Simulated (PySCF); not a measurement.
## EPR calculation of CH6OSi2

The run: EPR calculation of CH6OSi2, multiplicity 3. Method and program: UKS BHandHLYP, IGLO-III on C O Si, pcH-1 on H, non-relativistic, mean-field spin-orbit, GIAO (PySCF 2.14.0).

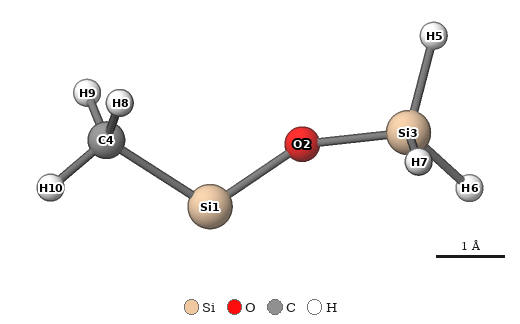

The structure (ball-and-stick view, seen at a tilt; atoms are numbered from 1 in the order of the input).

### Input
```
{"job": {"kind": "epr", "xc": "BHandHLYP"}, "charge": 0, "multiplicity": 3}
Si     0.831156    -0.879497    -0.475440
O      0.578814     0.600953     0.262858
Si     0.316064     1.284005     1.755332
C     -0.417113    -1.311926    -1.836041
H     -0.519801     2.503750     1.566374
H      1.615131     1.670804     2.380737
H     -0.390776     0.322070     2.656448
H     -1.436377    -1.335233    -1.420508
H     -0.364231    -0.574468    -2.651681
H     -0.171553    -2.306164    -2.236937
```

The first line tells a small driver script what to run in PySCF; the rest is the geometry in Å.

Machine: 1 CPU thread, shared host.

Command:
```bash
OMP_NUM_THREADS=1 python <driver script> task.json out
```

### Output
```
UKS, coarse grid
  cycle   1  E = -695.79819558  |g| = 5.16e-01
  cycle   2  E = -695.70554012  |g| = 7.31e-01
  cycle   3  E = -695.90057782  |g| = 5.58e-02
  cycle   4  E = -695.90229023  |g| = 2.52e-02
  cycle   5  E = -695.90269271  |g| = 6.17e-03
  cycle   6  E = -695.90275664  |g| = 3.10e-03
  cycle   7  E = -695.90277689  |g| = 8.60e-04
  cycle   8  E = -695.90277877  |g| = 3.10e-04
UKS, final grid
  cycle   1  E = -695.90279375  |g| = 1.80e-04
  cycle   2  E = -695.90279378  |g| = 1.50e-04
  cycle   3  E = -695.90279379  |g| = 6.71e-05
  cycle   4  E = -695.90279380  |g| = 3.41e-05
  cycle   5  E = -695.90279380  |g| = 4.15e-06
E = -695.90279380 Eh   <S^2> = 2.0038 (exact 2.0000)
g shifts (ppm)      1          2          3
  rmc          -157       -157       -157
  gc             32         30         48
  oz_so       -2139       -357         -8
  total       -2265       -484       -116
hyperfine (MHz)  atom isotope    a_iso     a_fc   dipolar eigenvalues
    0  29Si    -560.74    -562.19    -74.66     -6.25     80.91
    1   17O     -29.59     -29.57    -11.01     -1.55     12.56
    2  29Si      -8.12      -8.14     -1.42      0.57      0.85
    3   13C      64.19      64.20     -9.24     -8.45     17.68
    4    1H       2.65       2.65     -1.06     -0.94      2.00
    5    1H      -0.68      -0.68     -1.23     -1.10      2.33
    6    1H      -0.57      -0.57     -1.69     -1.23      2.92
    7    1H      29.91      29.91     -6.06     -0.66      6.72
    8    1H      30.69      30.69     -6.10     -0.75      6.85
    9    1H      -8.08      -8.08     -5.63     -2.83      8.46
zero-field splitting (cm-1)  D = 0.0952  E = 0.0123  (spin-spin -0.1903, spin-orbit -0.2033)
```

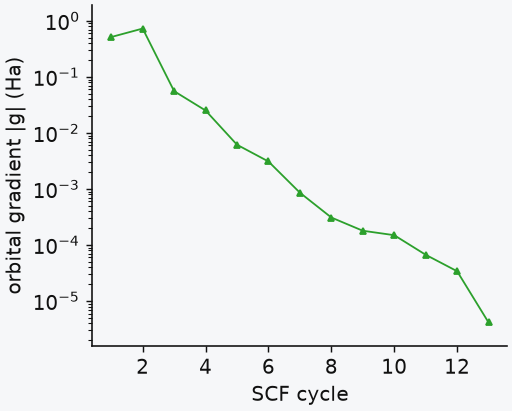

Convergence of the self-consistent field: orbital gradient |g| against the SCF cycle. All cycles printed in the log are drawn one after another.

### Key numbers

| quantity | value |
| --- | --- |
| outcome | converged |
| total energy | −695.902794 hartree |
| ⟨S²⟩ | 2.004 |
| isotropic g | 2.0014 |
| wall time | 30 s |
| peak memory | 0.84 GiB |

Hardware: one thread of AMD EPYC 7R43. The machine was shared with other jobs.
